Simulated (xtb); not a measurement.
# GFN2-xTB run of C2H3NO (Nitrosoethylene)

Aim: the vertical ionisation energy of C2H3NO (Nitrosoethylene) at GFN2-xTB, from 2 runs. 

Program for the calculation: xtb 6.7.1.

5 further runs of the same task are left out: 5 set aside as unsound or not needed.

## Step 1: Starting point

The species is C2H3NO (7 atoms), meant as a singlet with charge 0. As SMILES, `C=CN=O`. Geometry: relaxed at GFN2-xTB. This is one conformer, not always the lowest.

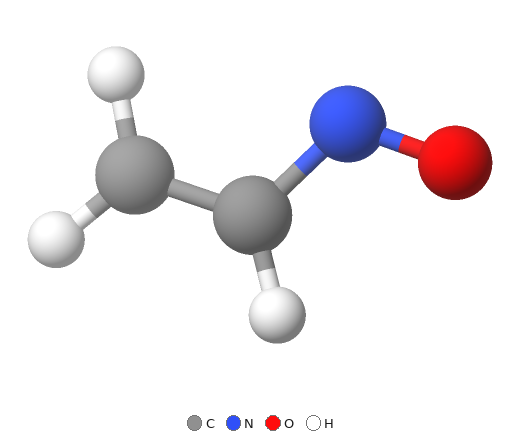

Viewed from a chosen angle; carbon grey, nitrogen blue, oxygen red, hydrogen white.

## Step 2: Energy and forces at GFN2-xTB

File .CHRG:

```
0
```

File .UHF:

```
0
```

File coord:

```
$coord angs
     0.0815000     0.9954300    -0.3888000  C
    -0.0944900    -0.1135200     0.3298200  C
     0.1305300    -1.3374400    -0.2990600  N
    -0.0344500    -2.3425900     0.3770500  O
    -0.0702100     1.9771200     0.0259200  H
     0.3887700     0.9270800    -1.4190900  H
    -0.4016600    -0.1060800     1.3741600  H
$end
```

Started as:

```bash
$ xtb coord --grad --json --gfn 2 > out.txt 2> xtb.err
```

The log of the run:

```text
* xtb version 6.7.1
[...]
          :  # basis functions                  19          :
[...]
          :  # electrons                        22          :
[...]
          :  Hamiltonian                  GFN2-xTB          :
[...]
          :  net charge                          0          :
          :  unpaired electrons                  0          :
[...]
   *** convergence criteria satisfied after 11 iterations ***
[...]
         ::                     SUMMARY                     ::
         :::::::::::::::::::::::::::::::::::::::::::::::::::::
         :: total energy             -12.652668272343 Eh    ::
         :: gradient norm              0.000445455901 Eh/a0 ::
         :: HOMO-LUMO gap              0.643281716399 eV    ::
         ::.................................................::
         :: SCC energy               -12.788292248249 Eh    ::
         :: -> isotropic ES            0.014270087559 Eh    ::
         :: -> anisotropic ES         -0.000905527466 Eh    ::
         :: -> anisotropic XC          0.014855654970 Eh    ::
         :: -> dispersion             -0.002634148377 Eh    ::
         :: repulsion energy           0.135623975906 Eh    ::
         :: add. restraining           0.000000000000 Eh    ::
         :: total charge               0.000000000000 e     ::
         :::::::::::::::::::::::::::::::::::::::::::::::::::::
[...]
        11        2.0000           -0.3719407             -10.1210 (HOMO)
        12        0.0000           -0.3483006              -9.4777 (LUMO)
[...]
     #   Z          covCN         q      C6AA      α(0)
     1   6 C        2.848    -0.056    29.383     8.884
     2   6 C        2.825     0.027    27.390     8.576
     3   7 N        1.848     0.055    20.948     6.783
     4   8 O        0.933    -0.248    18.844     5.822
     5   1 H        0.926     0.077     2.007     2.215
     6   1 H        0.926     0.091     1.871     2.139
     7   1 H        0.925     0.054     2.265     2.353
[...]
     #   Z sym  total        # sym  WBO       # sym  WBO       # sym  WBO
 ---------------------------------------------------------------------------
     1   6 C    3.969 --     2 C    1.820     5 H    0.974     6 H    0.969
                             4 O    0.167
     2   6 C    3.977 --     1 C    1.820     3 N    1.146     7 H    0.952
     3   7 N    3.017 --     4 O    1.795     2 C    1.146
     4   8 O    2.027 --     3 N    1.795     1 C    0.167
     5   1 H    0.994 --     1 C    0.974
     6   1 H    0.992 --     1 C    0.969
     7   1 H    0.997 --     2 C    0.952
 ---------------------------------------------------------------------------
[...]
molecular dipole:
                 x           y           z       tot (Debye)
 q only:        0.031       1.287      -0.248
   full:       -0.050       1.445       0.012       3.675
molecular quadrupole (traceless):
[...]
          | TOTAL ENERGY              -12.652668272343 Eh   |
          | GRADIENT NORM               0.000445455901 Eh/α |
          | HOMO-LUMO GAP               0.643281716399 eV   |
           -------------------------------------------------
[...]
```

Standard error:

```text
normal termination of xtb
```

It took 0.034 s on 1 thread of Intel Xeon Platinum 8375C at 2.90GHz (Ice Lake), shared host.

## Step 3: The doublet cation

File .CHRG:

```
1
```

File .UHF:

```
1
```

File coord:

```
$coord
      0.154012679157      1.881090076236     -0.734725517254  c
     -0.178560221516     -0.214521709668      0.623269470424  c
      0.246665951047     -2.527395308119     -0.565141494831  n
     -0.065101064993     -4.426853522287      0.712521235290  o
     -0.132677671210      3.736215315520      0.048981701150  h
      0.734668825471      1.751927295618     -2.681691446195  h
     -0.759027395217     -0.200462147300      2.596786051416  h
$end
```

Started as:

```bash
$ xtb --grad --gfn 2 -- coord > coord.out
```

The log of the run, cut to the lines that bear on the results:

```text
* xtb version 6.7.1
[...]
          :  # basis functions                  19          :
[...]
          :  # electrons                        21          :
[...]
          :  Hamiltonian                  GFN2-xTB          :
[...]
          :  net charge                          1          :
          :  unpaired electrons                  1          :
[...]
   *** convergence criteria satisfied after 12 iterations ***
[...]
         ::                     SUMMARY                     ::
         :::::::::::::::::::::::::::::::::::::::::::::::::::::
         :: total energy             -12.129701285722 Eh    ::
         :: gradient norm              0.159574631156 Eh/a0 ::
         :: HOMO-LUMO gap              1.030453679927 eV    ::
         ::.................................................::
         :: SCC energy               -12.265325261624 Eh    ::
         :: -> isotropic ES            0.130448239080 Eh    ::
         :: -> anisotropic ES         -0.014834088466 Eh    ::
         :: -> anisotropic XC          0.012262621398 Eh    ::
         :: -> dispersion             -0.002094526903 Eh    ::
         :: repulsion energy           0.135623975902 Eh    ::
         :: add. restraining           0.000000000000 Eh    ::
         :: total charge               1.000000000000 e     ::
         :::::::::::::::::::::::::::::::::::::::::::::::::::::
[...]
        11        1.0000           -0.6692298             -18.2107 (HOMO)
        12                         -0.6313613             -17.1802 (LUMO)
[...]
molecular dipole:
                 x           y           z       tot (Debye)
 q only:        0.040       0.104      -0.146
   full:        0.011       0.076      -0.045       0.225
molecular quadrupole (traceless):
[...]
          | TOTAL ENERGY              -12.129701285722 Eh   |
          | GRADIENT NORM               0.159574631156 Eh/α |
          | HOMO-LUMO GAP               1.030453679927 eV   |
           -------------------------------------------------
[...]
```

Standard error:

```text
normal termination of xtb
```

Run time: 0.03 s. Hardware: 1 thread of Intel Xeon Platinum 8375C at 2.90GHz (Ice Lake), shared host.

## Step 4: Results

At GFN2-xTB:

| quantity | value |
| --- | --- |
| singlet C2H3NO: total energy | -12.65267 Eh |
| singlet C2H3NO: dipole moment | 3.67 D |
| singlet C2H3NO: HOMO energy | -10.12 eV |
| singlet C2H3NO: LUMO energy | -9.48 eV |
| singlet C2H3NO: HOMO–LUMO gap | 0.64 eV |
| singlet C2H3NO: dispersion energy | -6.92 kJ/mol |
| singlet C2H3NO: largest force on an atom | 0.013 eV/Å |
| singlet C2H3NO: mean polarisability (D4 model) | 36.8 bohr³ |
| doublet cation: total energy | -12.12970 Eh |
| doublet cation: HOMO energy (partly filled) | -18.21 eV |
| doublet cation: LUMO energy | -17.18 eV |
| doublet cation: dispersion energy | -5.50 kJ/mol |
| doublet cation: largest force on an atom | 6.427 eV/Å |
| doublet cation: mean polarisability (D4 model) | 33.3 bohr³ |
| vertical ionisation energy (to the doublet cation) | 14.231 eV |

In words: Removing an electron at fixed nuclei costs 14.23 eV (1373 kJ/mol). No empirical shift is applied, and without it xTB methods put this difference several eV too high.
